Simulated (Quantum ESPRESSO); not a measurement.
# In7GaP8 (In on 88 % of the Ga sites, one arrangement): unfolded bands, part 4 of 5

Aim: the bands of In7GaP8 (In on 88 % of the Ga sites, one arrangement) unfolded onto the small cell's zone, to see what the second element does to them. Spin–orbit coupling is left out of the bands unless a step names it.

Quantum ESPRESSO 7.5; DFT, LDA, plane waves, ultrasoft GBRV pseudopotentials, scalar-relativistic.

So far, gap on the k-mesh (eV): step 2 (relaxation) 0.441; step 3 (self-consistent run) 0.441.

The structure was built from a prototype and need not be the compound's stable phase.

## (4) Projected DOS and spectra (continued)

The intensity has structure finer than the step of the table below, so its rows give means over 2 eV, whole bins alone (the curve runs from -16.5 to 1.40 eV). Peaks (eV: height): Ga K-beta valence -9.7: 33.3, -2.4: 99.9; Ga L3-N1 -10.4: 37.3, -6.0: 99.9; P K-beta -5.5: 40.9, -1.8: 100.0; P L2,3 -9.6: 99.9.

Shapes are the site's partial DOS without matrix elements, which overweights lines from ligand s bands. Table of intensity by emission energy less the core level's binding energy, zero at the valence-band maximum; means over each step; values in % of the unpolarised maximum:

```csv
emission energy less the core level's binding energy (eV),Ga K-beta valence,Ga L3-N1,P K-beta,"P L2,3"
-14,5.22,4.05,2.25,7.78
-12,12.2,17.0,1.69,15.6
-10,29.5,31.9,3.33,75.2
-8,20.8,18.8,4.08,16.5
-6,26.0,70.4,27.1,7.38
-4,58.2,26.7,38.0,8.02
-2,86.5,12.4,90.3,4.77
0,28.9,3.12,31.7,0.644
```

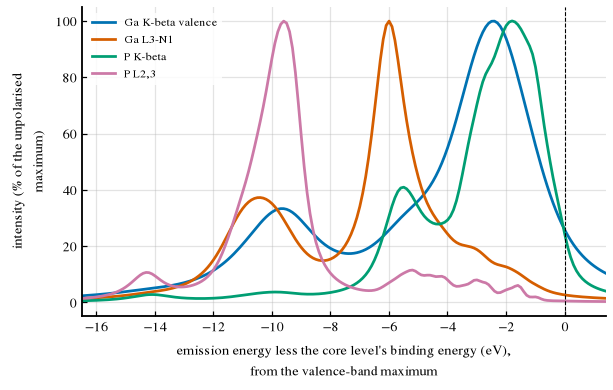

Intensity, plotted against emission energy less the core level's binding energy.

Recipe: projected DOS times atomic cross section and asymmetry factor (unpolarised light, 54.7° from the beam), occupied states only, a Lorentzian width of 0.2 eV growing by 0.08 eV per eV of binding energy, and a resolution of 0.15 eV. Curves are cut 10 eV under the photon energy, above any shell that the free atom's threshold puts out of reach, or at the lower edge of the window: 11.2 eV at 21.2 eV, 16.5 eV at 150 eV, 16.5 eV at 1486.7 eV, 16.5 eV at 5950 eV and 16.5 eV at 8047.8 eV. Matrix elements of the solid and inelastic losses aren't modelled, nor non-dipole terms, which matter above 3 keV.

How the area divides among the shells (%):

```csv
shell,21.2 eV,150 eV,1486.7 eV,5950 eV,8047.8 eV
In 4d,0.0,23.9,85.7,77.0,71.3
In 5s,0.3,1.1,1.4,7.0,10.3
In 5p,24.6,0.6,1.1,3.6,4.5
Ga 4p,3.6,0.1,0.2,0.3,0.3
Ga 3d,0.0,53.3,5.8,2.1,1.6
P 3s,4.6,6.1,3.6,8.0,9.7
P 3p,66.7,14.7,1.9,1.2,1.1
```

Cross sections used, in Mb an electron:

```csv
shell,21.2 eV,150 eV,1486.7 eV,5950 eV,8047.8 eV
In 4d,-,0.037,0.0031,4.1e-5,1.4e-5
In 5s,0.0079,0.016,5.0e-4,3.6e-5,1.9e-5
In 5p,0.37,0.0050,2.4e-4,1.1e-5,4.9e-6
Ga 4p,0.35,0.0076,2.1e-4,5.0e-6,1.9e-6
Ga 3d,-,0.57,0.0015,7.6e-6,2.2e-6
P 3s,0.075,0.054,7.5e-4,2.4e-5,1.1e-5
P 3p,0.40,0.052,1.6e-4,1.5e-6,4.8e-7
```

## (5) Unfolding onto the small cell

The bands are solved at chosen points on the fixed potential, and their plane-wave coefficients give each state's weight in the small cell's zone.

File bands.in:

```
&control
  calculation = 'bands'
  prefix = 'pes'
  outdir = './tmp'
  pseudo_dir = './pp'
  verbosity = 'high'
/
&system
  ibrav = 0
  nat = 16
  ntyp = 3
  ecutwfc = 40.0
  ecutrho = 200.0
  occupations = 'smearing'
  nbnd = 95
  smearing = 'fd'
  degauss = 0.00147
/
&electrons
  conv_thr = 9.6e-08
  mixing_beta = 0.5
  electron_maxstep = 120
  diago_full_acc = .true.
/
ATOMIC_SPECIES
In 114.8180 in_lda_v1.4.uspp.F.UPF
Ga 69.7230 ga_lda_v1.4.uspp.F.UPF
P 30.9738 p_lda_v1.5.uspp.F.UPF
CELL_PARAMETERS angstrom
 0.000000000 5.816751920 5.816751920
 5.816751920 0.000000000 5.816751920
 5.816751920 5.816751920 0.000000000
ATOMIC_POSITIONS crystal
In 0.000226210 -0.000226210 0.000226210
In 0.000226210 -0.000226210 0.499773790
Ga 0.000000000 0.500000000 -0.000000000
In 0.000226210 0.500226210 0.499773790
In 0.499773790 -0.000226210 0.000226210
In 0.500000000 0.000000000 0.500000000
In 0.499773790 0.500226210 0.000226210
In 0.499773790 0.500226210 0.499773790
P 0.119829780 0.140510650 0.119829780
P 0.125204310 0.124931900 0.624931900
P 0.119829780 0.619829780 0.119829780
P 0.119829780 0.619829780 0.640510650
P 0.624931900 0.124931900 0.125204310
P 0.624931900 0.124931900 0.624931900
P 0.640510650 0.619829780 0.119829780
P 0.624931900 0.625204310 0.624931900
K_POINTS crystal
34
 0.00000000 0.00000000 0.00000000 1
 -0.10000000 -0.10000000 -0.10000000 1
 -0.20000000 -0.20000000 -0.20000000 1
 -0.30000000 -0.30000000 -0.30000000 1
 -0.40000000 -0.40000000 -0.40000000 1
 0.50000000 0.50000000 0.50000000 1
 ! [... 26 more points ...]
 0.12500000 0.12500000 0.25000000 1
 0.06250000 0.06250000 0.12500000 1
```

Launch:

```sh
$ OMP_NUM_THREADS=1 mpirun -n 8 pw.x -nk 8 -in bands.in > bands.out
```

The program printed:

```text
[banner, memory and clock lines left out]
Program PWSCF v.7.5 starts

          URL

     Atomic positions and unit cell read from directory:
     ./tmp/pes.save/

     Message from routine setup:
     using ibrav=0 with symmetry is DISCOURAGED, use correct ibrav instead

     G-vector sticks info

     bravais-lattice index     =            0
     lattice parameter (alat)  =      15.5451  a.u.
     unit-cell volume          =    2656.2456 (a.u.)^3
     number of atoms/cell      =           16
     number of atomic types    =            3
     number of electrons       =       150.00
     number of Kohn-Sham states=           95
     kinetic-energy cutoff     =      40.0000  Ry
     charge density cutoff     =     200.0000  Ry
     Exchange-correlation=  SLA  PZ   NOGX NOGC
                           (   1   1   0   0   0   0   0)

     celldm(1)=  15.545132  celldm(2)=   0.000000  celldm(3)=   0.000000
     celldm(4)=   0.000000  celldm(5)=   0.000000  celldm(6)=   0.000000

     crystal axes: (cart. coord. in units of alat)
               a(1) = (   0.000000   0.707107   0.707107 )
               a(2) = (   0.707107   0.000000   0.707107 )
               a(3) = (   0.707107   0.707107   0.000000 )

     reciprocal axes: (cart. coord. in units 2 pi/alat)
               b(1) = ( -0.707107  0.707107  0.707107 )
               b(2) = (  0.707107 -0.707107  0.707107 )
               b(3) = (  0.707107  0.707107 -0.707107 )

     PseudoPot. # 1 for In read from file:
     ./pp/in_lda_v1.4.uspp.F.UPF
     Pseudo is Ultrasoft + core correction, Zval = 13.0
     Generated by new atomic code, or converted to UPF format
     Using radial grid of  889 points,  6 beta functions with:
                l(1) =   0
                l(2) =   0
                l(3) =   1
                l(4) =   1
                l(5) =   2
                l(6) =   2
     Q(r) pseudized with  6 coefficients,  rinner =    1.400   1.400   1.400
                                                       1.400   1.400

     PseudoPot. # 2 for Ga read from file:
     ./pp/ga_lda_v1.4.uspp.F.UPF
     Pseudo is Ultrasoft + core correction, Zval = 19.0
     Generated by new atomic code, or converted to UPF format
     Using radial grid of  871 points,  6 beta functions with:
                l(1) =   0
                l(2) =   0
                l(3) =   1
                l(4) =   1
                l(5) =   2
                l(6) =   2
     Q(r) pseudized with  8 coefficients,  rinner =    1.250   1.250   1.250
                                                       1.250   1.250

     PseudoPot. # 3 for P  read from file:
     ./pp/p_lda_v1.5.uspp.F.UPF
     Pseudo is Ultrasoft + core correction, Zval =  5.0
     Generated by new atomic code, or converted to UPF format
     Using radial grid of  903 points,  6 beta functions with:
                l(1) =   0
                l(2) =   0
                l(3) =   1
                l(4) =   1
                l(5) =   2
                l(6) =   2
     Q(r) pseudized with  8 coefficients,  rinner =    1.300   1.300   1.300
                                                       1.300   1.300

     atomic species   valence    mass     pseudopotential
     In               13.00   114.81800     In( 1.00)
     Ga               19.00    69.72300     Ga( 1.00)
     P                 5.00    30.97380     P ( 1.00)

     24 Sym. Ops. (no inversion) found (20 have fractional translation)

                                    s                        frac. trans.

      isym =  1     identity

 cryst.   s( 1) = (     1          0          0      )
                  (     0          1          0      )
                  (     0          0          1      )

 cart.    s( 1) = (  1.0000000 -0.0000000  0.0000000 )
                  ( -0.0000000  1.0000000  0.0000000 )
                  ( -0.0000000  0.0000000  1.0000000 )

      isym =  2     180 deg rotation - cart. axis [0,0,1]

 cryst.   s( 2) = (     0          1         -1      )    f =(  0.5000000 )
                  (     1          0         -1      )       (  0.5000000 )
                  (     0          0         -1      )       ( -0.5000000 )

 cart.    s( 2) = ( -1.0000000  0.0000000  0.0000000 )    f =(  0.0000000 )
                  (  0.0000000 -1.0000000  0.0000000 )       (  0.0000000 )
                  (  0.0000000 -0.0000000  1.0000000 )       (  0.7071068 )

      isym =  3     180 deg rotation - cart. axis [0,1,0]

 cryst.   s( 3) = (     0         -1          1      )
                  (     0         -1          0      )
                  (     1         -1          0      )

 cart.    s( 3) = ( -1.0000000 -0.0000000 -0.0000000 )
                  (  0.0000000  1.0000000 -0.0000000 )
                  (  0.0000000  0.0000000 -1.0000000 )

      isym =  4     180 deg rotation - cart. axis [1,0,0]

 cryst.   s( 4) = (    -1          0          0      )    f =( -0.5000000 )
                  (    -1          0          1      )       (  0.5000000 )
                  (    -1          1          0      )       (  0.5000000 )

 cart.    s( 4) = (  1.0000000  0.0000000 -0.0000000 )    f =(  0.7071068 )
                  ( -0.0000000 -1.0000000 -0.0000000 )       (  0.0000000 )
                  ( -0.0000000 -0.0000000 -1.0000000 )       (  0.0000000 )

      isym =  5     120 deg rotation - cart. axis [-1,-1,-1]

 cryst.   s( 5) = (     0          0          1      )    f =(  0.5000000 )
                  (     1          0          0      )       (  0.5000000 )
                  (     0          1          0      )       ( -0.0000000 )

 cart.    s( 5) = (  0.0000000  1.0000000 -0.0000000 )    f =(  0.3535534 )
                  (  0.0000000 -0.0000000  1.0000000 )       (  0.3535534 )
                  (  1.0000000 -0.0000000  0.0000000 )       (  0.7071068 )

      isym =  6     120 deg rotation - cart. axis [-1,1,1]

 cryst.   s( 6) = (     1         -1          0      )    f =( -0.0000000 )
                  (     0         -1          1      )       (  0.0000000 )
                  (     0         -1          0      )       (  0.5000000 )

 cart.    s( 6) = ( -0.0000000 -1.0000000 -0.0000000 )    f =(  0.3535534 )
                  ( -0.0000000  0.0000000  1.0000000 )       (  0.3535534 )
                  ( -1.0000000  0.0000000  0.0000000 )       (  0.0000000 )

      isym =  7     120 deg rotation - cart. axis [1,1,-1]

 cryst.   s( 7) = (    -1          1          0      )    f =( -0.5000000 )
[...]
cart.    s( 7) = ( -0.0000000  1.0000000  0.0000000 )    f =(  0.3535534 )
[...]
isym =  8     120 deg rotation - cart. axis [1,-1,1]

 cryst.   s( 8) = (     0          0         -1      )    f =( -0.0000000 )
[...]
Dense  grid:   126837 G-vectors     FFT dimensions: (  72,  72,  72)

     Smooth grid:    90777 G-vectors     FFT dimensions: (  64,  64,  64)

     Dynamical RAM for                 wfc:      16.45 MB

     Dynamical RAM for     wfc (w. buffer):      16.45 MB

     Dynamical RAM for           str. fact:       5.81 MB

     Dynamical RAM for           local pot:       0.00 MB

     Dynamical RAM for          nlocal pot:      49.87 MB

     Dynamical RAM for                qrad:       3.41 MB

     Dynamical RAM for          rho,v,vnew:      14.35 MB

     Dynamical RAM for           G-vectors:       7.95 MB

     Dynamical RAM for          h,s,v(r/c):       1.65 MB

     Dynamical RAM for          <psi|beta>:       0.42 MB

     Dynamical RAM for                 psi:      32.90 MB

     Dynamical RAM for                hpsi:      32.90 MB

     Dynamical RAM for                spsi:      32.90 MB

     Dynamical RAM for      wfcinit/wfcrot:      33.11 MB

     Dynamical RAM for           addusdens:      48.62 MB

     The potential is recalculated from file :
     ./tmp/pes.save/charge-density

     Starting wfcs are  107 randomized atomic wfcs

     Band Structure Calculation
     Davidson diagonalization with overlap

     Computing kpt #:     1  of     5 on this pool

     Computing kpt #:     2  of     5 on this pool

     Computing kpt #:     3  of     5 on this pool

     Computing kpt #:     4  of     5 on this pool

     Computing kpt #:     5  of     5 on this pool

     ethr =  6.40E-11,  avg # of iterations = 85.5

     End of band structure calculation

          k = 0.0000 0.0000 0.0000 ( 11311 PWs)   bands (ev):

   -87.0282 -87.0282 -87.0282  -7.9189  -7.9189  -7.9189  -7.8345  -7.8345
    -7.5443  -7.5443  -7.5443  -7.4979  -7.4299  -7.4299  -7.4299  -7.3523
    -7.3523  -7.3523  -7.3251  -7.3251  -7.3251  -7.3146  -7.3146  -7.2739
    -7.2739  -7.2739  -7.2705  -7.2532  -7.2532  -7.2532  -7.2420  -7.2420
    -7.2024  -7.2024  -7.2010  -7.2010  -7.2010  -7.1883  -7.1883  -7.1883
    -7.1647  -7.1596  -7.1596  -4.8810  -3.1391  -3.0741  -3.0741  -3.0741
    -2.3831  -2.3831  -2.3831   0.4052   0.8888   0.8888   0.8888   0.9022
     0.9187   0.9187   4.3219   4.3219   4.3219   4.4381   4.4381   4.4381
     5.6592   5.6592   5.6592   5.8298   5.8298   5.8298   5.8879   5.8879
     6.7899   6.7899   6.7899   7.2314   7.9562   8.1207   8.1207   8.1207
     8.4076   8.4076   8.4076   8.8026   8.8026   8.9607  10.7035  10.7035
    10.7035  11.3752  11.3752  11.4447  11.4447  11.4447  11.6046

          k =-0.0707-0.0707-0.0707 ( 11362 PWs)   bands (ev):

   -87.0283 -87.0283 -87.0283  -7.9188  -7.9188  -7.9187  -7.8345  -7.8345
    -7.5424  -7.5424  -7.5422  -7.4972  -7.4299  -7.4299  -7.4294  -7.3550
    -7.3513  -7.3513  -7.3252  -7.3252  -7.3235  -7.3144  -7.3144  -7.2760
    -7.2742  -7.2742  -7.2682  -7.2551  -7.2551  -7.2543  -7.2407  -7.2407
    -7.2032  -7.2030  -7.2030  -7.2015  -7.2015  -7.1900  -7.1900  -7.1883
[...]
10.7558  11.3344  11.3344  11.3444  11.5092  11.5092  11.5769

          k =-0.1414-0.1414-0.1414 ( 11344 PWs)   bands (ev):

[...]
10.8973  11.1419  11.1704  11.1704  11.5369  11.5369  11.7949

          k =-0.2121-0.2121-0.2121 ( 11396 PWs)   bands (ev):

[...]
11.0617  11.0923  11.1072  11.1072  11.5530  11.5530  12.2006

          k =-0.2828-0.2828-0.2828 ( 11393 PWs)   bands (ev):

[...]
11.1767  11.2893  11.2893  11.4141  11.5520  11.5520  12.5358

          k = 0.3536 0.3536 0.3536 ( 11348 PWs)   bands (ev):

[...]
11.1935  11.3834  11.3834  11.5373  11.5373  11.6758  12.1920

          k = 0.2828 0.2828 0.2828 ( 11393 PWs)   bands (ev):

[...]
11.1767  11.2893  11.2893  11.4141  11.5520  11.5520  12.5358

          k = 0.2121 0.2121 0.2121 ( 11396 PWs)   bands (ev):

[...]
11.0617  11.0923  11.1072  11.1072  11.5530  11.5530  12.2006

          k = 0.1414 0.1414 0.1414 ( 11344 PWs)   bands (ev):

[...]
10.8973  11.1419  11.1704  11.1704  11.5369  11.5369  11.7949

          k = 0.0707 0.0707 0.0707 ( 11362 PWs)   bands (ev):

[...]
10.7558  11.3344  11.3344  11.3444  11.5092  11.5092  11.5769

          k = 0.0000 0.1414-0.0000 ( 11342 PWs)   bands (ev):

[...]
10.8378  11.2973  11.3954  11.4396  11.4478  11.4478  11.5869

          k = 0.0000 0.2828-0.0000 ( 11350 PWs)   bands (ev):

[...]
11.1805  11.1805  11.3163  11.3689  11.3689  11.6243  11.7169

          k =-0.0000 0.4243 0.0000 ( 11322 PWs)   bands (ev):

[...]
11.2827  11.2827  11.3505  11.7247  11.7247  11.8992  11.9650

          k = 0.0000 0.5657-0.0000 ( 11342 PWs)   bands (ev):

[...]
11.4461  11.4461  11.6060  12.0988  12.0988  12.1931  12.3344

          k = 0.0000 0.7071 0.0000 ( 11358 PWs)   bands (ev):

[...]
11.6631  11.7810  11.8491  11.9353  12.0571  12.0571  12.3434

          k =-0.0000-0.5657 0.0000 ( 11342 PWs)   bands (ev):

[...]
11.4461  11.4461  11.6060  12.0988  12.0988  12.1931  12.3344

          k = 0.0000-0.4243-0.0000 ( 11322 PWs)   bands (ev):

[...]
k =-0.0000-0.2828 0.0000 ( 11350 PWs)   bands (ev):

[...]
k =-0.0000-0.1414 0.0000 ( 11342 PWs)   bands (ev):

[...]
k = 0.0884 0.0000 0.0884 ( 11357 PWs)   bands (ev):

[...]
k = 0.1768 0.0000 0.1768 ( 11367 PWs)   bands (ev):

[...]
k = 0.2652-0.0000 0.2652 ( 11352 PWs)   bands (ev):

[...]
k = 0.3536 0.0000 0.3536 ( 11362 PWs)   bands (ev):

[...]
k = 0.2652 0.2652-0.7071 ( 11314 PWs)   bands (ev):

[...]
k = 0.1768 0.1768-0.7071 ( 11336 PWs)   bands (ev):

[...]
k = 0.0884 0.0884-0.7071 ( 11334 PWs)   bands (ev):

[...]
k = 0.0000 0.0000 0.7071 ( 11358 PWs)   bands (ev):

[...]
11.6631  11.7810  11.8491  11.9353  12.0571  12.0571  12.3434

          k =-0.0884-0.0884 0.7071 ( 11334 PWs)   bands (ev):

[...]
11.5799  11.6650  11.6661  11.7403  11.8153  11.9204  11.9455

          k =-0.1768-0.1768 0.7071 ( 11336 PWs)   bands (ev):

[...]
11.1216  11.3623  11.5468  11.5618  11.6746  11.8094  11.9803

          k =-0.2652-0.2652 0.7071 ( 11314 PWs)   bands (ev):

[...]
10.9520  11.0515  11.3894  11.6941  11.7257  11.9819  11.9985

          k = 0.3536 0.3536 0.0000 ( 11362 PWs)   bands (ev):

[...]
10.9364  11.0241  11.0992  11.1585  11.7975  12.1992  12.2826

          k = 0.2652 0.2652 0.0000 ( 11352 PWs)   bands (ev):

[...]
10.9397  10.9842  11.1074  11.2181  11.5198  11.9100  11.9836

          k = 0.1768 0.1768 0.0000 ( 11367 PWs)   bands (ev):

[...]
11.0713  11.1189  11.1510  11.2753  11.3939  11.6727  11.7365

          k = 0.0884 0.0884 0.0000 ( 11357 PWs)   bands (ev):

[...]
-7.2749  -7.2738  -7.2681  -7.2555  -7.2550  -7.2540  -7.2410  -7.2404
    -7.2034  -7.2030  -7.2024  -7.2023  -7.2012  -7.1904  -7.1894  -7.1887
    -7.1655  -7.1605  -7.1605  -4.8503  -3.1750  -3.1115  -3.0683  -3.0517
    -2.4292  -2.4264  -2.3773   0.4516   0.9041   0.9135   0.9471   0.9859
     0.9868   0.9900   4.2226   4.3086   4.3217   4.3866   4.4275   4.4460
     5.4406   5.6035   5.6099   5.6446   5.7465   5.7912   5.8424   5.8455
     6.3032   6.7119   6.7786   7.6278   8.1137   8.2164   8.3053   8.3228
     8.4815   8.5130   8.5216   8.8878   8.9271   9.0728  10.6793  10.7328
    10.8097  11.3179  11.3407  11.3676  11.5094  11.5108  11.5398

     XML data file, pseudopotentials, collected wavefunctions

                                        0.00s GPU  (     409 calls)
```

Elapsed: 4.3 min, on 8 MPI ranks of Arm Neoverse V2, shared host; 34 min of CPU time.

[end of part 4 of 5]

[Logs are printed without paths, hosts, clocks, repeated set-up lines and the standing remarks that a program may print on its own settings, such as how far it seeks lower states.]

[Hosts, paths, dates, database ids (printed as entryN), source tags and the programs' standing remarks are cut or masked in the printed files.]

[Maps of the electrostatic potential energy from the unnamed code leave out the sawtooth potential of an applied field or a dipole correction, so their vacuum need not be flat; work functions include it.]
